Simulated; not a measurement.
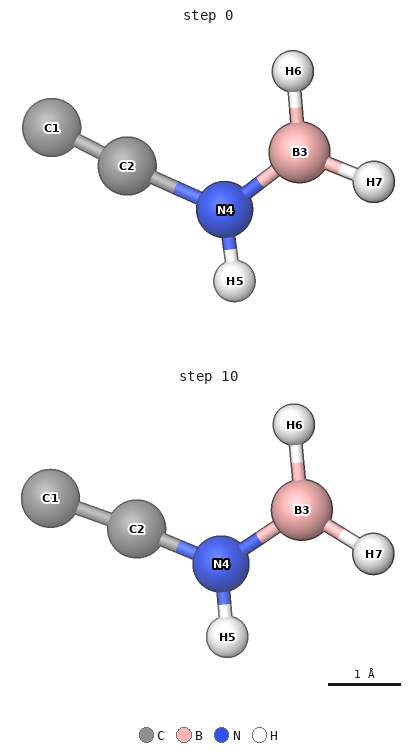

The structure of C₂H₃BN (multiplicity 2) before (top) and after (bottom) a relaxation, at one scale.

The picture is a ball-and-stick view, seen at a tilt.



Level of theory: UKS PBE-D4/def2-SVP. Settings: force threshold 0.03 eV/Å; at most 250 steps.

### What changed between the two?

After 8 accepted moves (10 points after the start) the energy has fallen by 1.080 eV. Largest force component: 6.7 eV/Å at the start, 0.0092 eV/Å at the end. The line search rejected the trial steps at points 3, 6 of the run, counted from 0. C1 moves most after the best rigid fit: 0.17 Å. By element the largest moves are C 0.17 Å, H 0.16 Å, N 0.11 Å, B 0.06 Å. Near-neighbour distances that change, for instance: C2–N4 1.531 → 1.336 Å, C1–C2 1.213 → 1.288 Å, B3–H6 1.150 → 1.208 Å, B3–N4 1.385 → 1.441 Å. Bond angles that change, for instance: C1–C2–N4 177.1° → 165.1°, H6–B3–H7 114.3° → 124.9°, C2–N4–B3 120.2° → 126.2°. The run took 28 s on 2 threads of Arm Neoverse V1, on a shared host.
